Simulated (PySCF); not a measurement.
**NMR shielding calculation of CH8BOP**

- system: CH8BOP, SMILES CO[BH2-][PH3+]
- method: GIAO wB97X-D/pcSseg-2 NMR shielding, non-relativistic, gas phase (PySCF 2.14.0)

The geometry comes from this level: PBE0-D3(BJ)/def2-SVP. Figures and captions count atoms from 1; the log counts them from 0 in places.

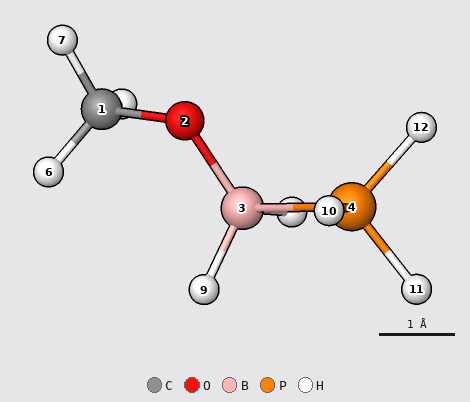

**Figure 1.** The structure as given in the input (ball-and-stick view, seen at a tilt; atoms are numbered from 1 in the order of the input). Bond lengths as drawn: B–H 1.24 Å, B–O 1.43 Å, B–P 1.99 Å, C–H 1.10 to 1.11 Å, C–O 1.39 Å and H–P 1.41 to 1.42 Å.

## The input
```
{"job": {"kind": "nmr", "xc": "wB97X-D", "basis": "pcSseg-2", "pop": false}, "charge": 0, "multiplicity": 1}
C     -2.027128     0.594204     0.375636
O     -0.641324     0.697164     0.352777
B      0.061177    -0.542882     0.295908
P      1.993660    -0.085656     0.339577
H     -2.426281     0.099322    -0.533198
H     -2.390300     0.015960     1.249592
H     -2.466692     1.603527     0.430747
H      0.020025    -1.183923    -0.760390
H     -0.002506    -1.286055     1.282113
H      2.535718     0.578886     1.468056
H      2.830858    -1.223382     0.279311
H      2.552332     0.704379    -0.696087
```

The first line tells a small driver script what to run in PySCF; the rest is the geometry in Å.

Run as:
```bash
OMP_NUM_THREADS=1 python <driver script> task.json out
```

## The program's output
```
coarse grid: 9848 points
cycle   1  E = -484.2593840617  dE =  2.683e-01  |g| = 7.036e-01  |ddm| = 2.128e+00
cycle   2  E = -484.2326600235  dE =  2.672e-02  |g| = 8.642e-01  |ddm| = 1.087e+00
cycle   3  E = -484.3620866519  dE = -1.294e-01  |g| = 5.472e-02  |ddm| = 6.176e-01
cycle   4  E = -484.3627791663  dE = -6.925e-04  |g| = 2.077e-02  |ddm| = 6.582e-02
cycle   5  E = -484.3628839751  dE = -1.048e-04  |g| = 3.691e-03  |ddm| = 2.121e-02
cycle   6  E = -484.3628892632  dE = -5.288e-06  |g| = 8.532e-04  |ddm| = 7.820e-03
final grid: 88528 points
cycle   7  E = -484.3672300316  dE = -1.329e-04  |g| = 4.259e-03  |ddm| = 4.045e-02
cycle   8  E = -484.3672318790  dE = -1.847e-06  |g| = 3.367e-03  |ddm| = 6.689e-03
cycle   9  E = -484.3672337630  dE = -1.884e-06  |g| = 8.261e-04  |ddm| = 1.963e-03
cycle  10  E = -484.3672338855  dE = -1.226e-07  |g| = 3.010e-04  |ddm| = 8.769e-04
cycle  11  E = -484.3672339055  dE = -1.999e-08  |g| = 4.510e-05  |ddm| = 2.329e-04
cycle  12  E = -484.3672339066  dE = -1.105e-09  |g| = 1.685e-05  |ddm| = 1.248e-04
cycle  13  E = -484.3672339068  dE = -1.215e-10  |g| = 4.891e-06  |ddm| = 3.809e-05
```

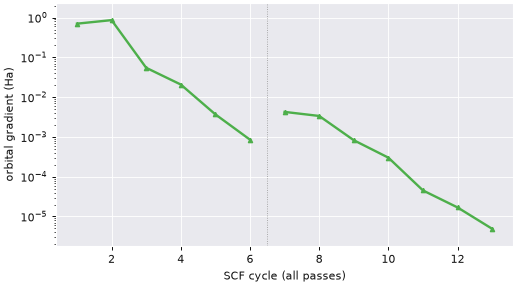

**Figure 2.** Convergence of the self-consistent field: orbital gradient against the SCF cycle. The dotted line marks the change from a coarse to the final integration grid. The first 6 cycles use a coarse grid, the final grid takes over at cycle 7, and the field converges after 13 cycles in all.

```
converged SCF energy = -484.3672339068

GIAO shielding tensors (ppm)
atom      isotropic    diamagn.    paramagn.     s11        s22        s33       span
  0 C      125.070     235.573    -110.503     94.649     98.004    182.559     87.909
  1 O      351.842     393.483     -41.641    313.666    359.890    381.970     68.304
  2 B      115.713     186.208     -70.495     96.724    100.576    149.840     53.116
  3 P      452.892     966.824    -513.932    410.189    450.990    497.498     87.309
  4 H       28.134      28.452      -0.317     24.611     25.847     33.944      9.333
  5 H       28.149      27.995       0.154     24.647     25.901     33.900      9.253
  6 H       27.829      27.743       0.086     24.004     25.528     33.955      9.951
  7 H       27.918      29.450      -1.532     24.788     28.217     30.748      5.960
  8 H       27.932      29.102      -1.170     24.856     28.243     30.697      5.841
  9 H       27.313      28.506      -1.193     24.026     24.371     33.542      9.515
 10 H       27.546      28.377      -0.831     24.346     24.580     33.711      9.364
 11 H       27.310      28.949      -1.639     24.048     24.364     33.518      9.470
```

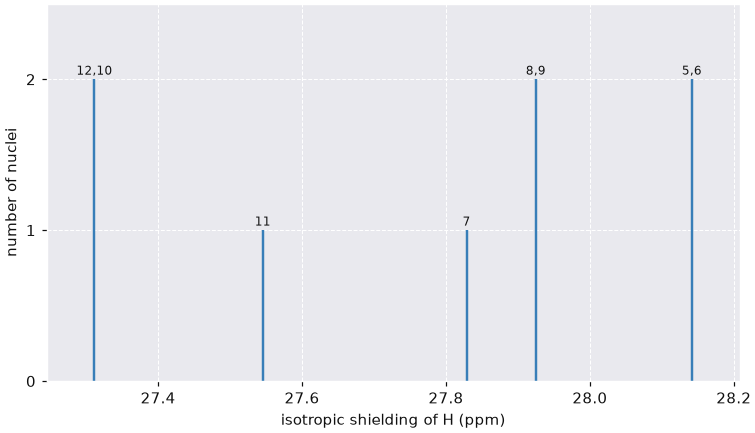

**Figure 3.** Isotropic shieldings of the hydrogen nuclei in this fixed geometry, labelled by atom number; shielding grows to the right, so chemical shift grows to the left. The least shielded is H12 (27.3 ppm), the most shielded H6 (28.1 ppm).

## Results in brief

```csv
quantity,value
outcome,converged
total energy,−484.367234 hartree
HOMO,−8.43 eV
LUMO,1.80 eV
dipole moment,3.56 D
"isotropic shielding, C",125.1 ppm
"isotropic shielding, O",351.8 ppm
"isotropic shielding, B",115.7 ppm
"isotropic shielding, P",452.9 ppm
"isotropic shielding, H",27.3 to 28.1 ppm
hardware,"1 CPU thread, shared host"
wall time,31 s
peak memory,1.2 GiB
```

Hardware: one thread of Arm Neoverse V1. The machine was shared with other jobs.
